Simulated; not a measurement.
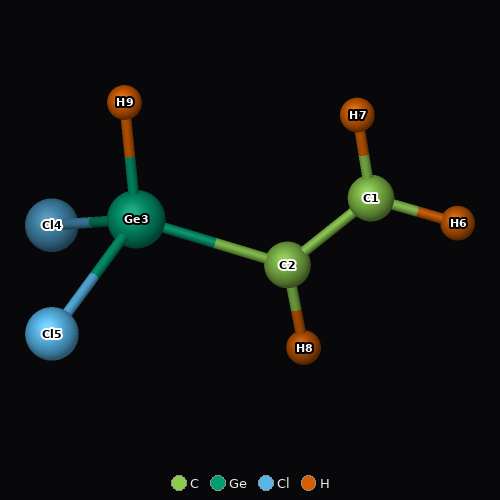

The system is C₂H₄Cl₂Ge, SMILES C=[CH][GeH]([Cl])[Cl]; the picture shows the reference structure. 
- The first coordinate is: dihedral H6–C1–C2–Ge3; the second: dihedral C1–C2–Ge3–Cl4.
- Nothing is relaxed (all other coordinates rigid).
- Grid: 15 × 15 points.
- Energies are in kcal/mol, from the lowest grid point.
- Energies and slopes of some neighbouring points disagree (a jump in structure or state, or too coarse a mesh). The dihedral twists a double bond; near 90° a spin-restricted reference is unreliable.
- The calculation used RKS CAM-B3LYP-D4/def2-SVP.

Its coordinates:

| atom | x (Å) | y (Å) | z (Å) |
| --- | --- | --- | --- |
| C | -1.2091 | 1.0050 | -0.1383 |
| C | -0.1937 | 0.3284 | -0.6729 |
| Ge | 0.9051 | -0.8210 | 0.4007 |
| Cl | 0.8401 | -2.8254 | -0.3871 |
| Cl | 2.9569 | -0.1741 | 0.2851 |
| H | -1.8432 | 1.6638 | -0.7401 |
| H | -1.4598 | 0.9363 | 0.9258 |
| H | 0.0336 | 0.4166 | -1.7400 |
| H | 0.4878 | -0.8600 | 1.8703 |

Range: dihedral H6–C1–C2–Ge3 from −180 to 156°; dihedral C1–C2–Ge3–Cl4 from −180 to 156°.

Q: Predict the map.

A: The lowest grid point is at dihedral H6–C1–C2–Ge3 = −180°, dihedral C1–C2–Ge3–Cl4 = −108°. Some other grid points that lie below all their computed neighbours, which need not make them true minima: dihedral H6–C1–C2–Ge3 = −180°, dihedral C1–C2–Ge3–Cl4 = 12° (0.04 kcal/mol higher); dihedral H6–C1–C2–Ge3 = −180°, dihedral C1–C2–Ge3–Cl4 = 132° (0.47 kcal/mol higher); dihedral H6–C1–C2–Ge3 = −12°, dihedral C1–C2–Ge3–Cl4 = 12° (1.4 kcal/mol higher). The highest grid point, dihedral H6–C1–C2–Ge3 = 84°, dihedral C1–C2–Ge3–Cl4 = 36°, lies 83 kcal/mol above the lowest.

```
dihedral C1–C2–Ge3–Cl4 ↓, dihedral H6–C1–C2–Ge3 →  −180  −156  −132  −108  −84  −60  −36  −12  12  36  60  84  108  132  156
                                              156     1     8    28    61   80   42   16    3   3  17  43  81   59   27    8
                                              132     0     7    28    60   80   42   15    2   2  16  43  81   59   27    7
                                              108     1     7    27    59   81   43   16    2   2  15  42  80   60   28    8
                                               84     1     8    27    59   81   43   17    3   3  16  42  80   61   28    8
                                               60     2     9    29    61   80   42   16    3   4  17  43  81   59   27    8
                                               36     1     9    29    62   79   41   15    2   3  18  44  83   58   26    7
                                               12     0     8    29    62   79   41   15    1   2  17  44  83   59   26    6
                                              −12     0     7    27    60   80   42   16    2   2  15  42  81   60   28    7
                                              −36     1     7    27    59   81   43   17    3   2  15  42  80   61   28    8
                                              −60     2     8    28    60   80   42   16    3   3  16  42  80   60   28    8
                                              −84     1     8    28    61   80   42   15    2   3  17  43  81   59   27    7
                                             −108     0     7    27    60   81   43   16    2   2  16  42  80   61   28    7
                                             −132     0     6    26    59   83   44   17    2   1  15  41  79   62   29    8
                                             −156     1     7    26    58   83   44   18    3   2  15  41  79   62   29    9
                                             −180     2     8    27    60   81   43   17    4   3  16  42  80   61   28    9
```

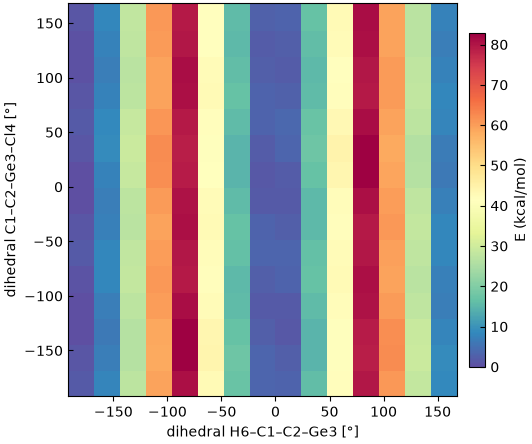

In the figure: one coloured cell a grid point.

Each point was launched as `dft run input.yaml --threads 1 --pin off --max-ram 2560MiB --backend cpu --events-out ev --progress --plain --runs-dir out`. Time for the 225 points that were run: 27 min on 1 thread of Arm Neoverse V2, on a shared host.
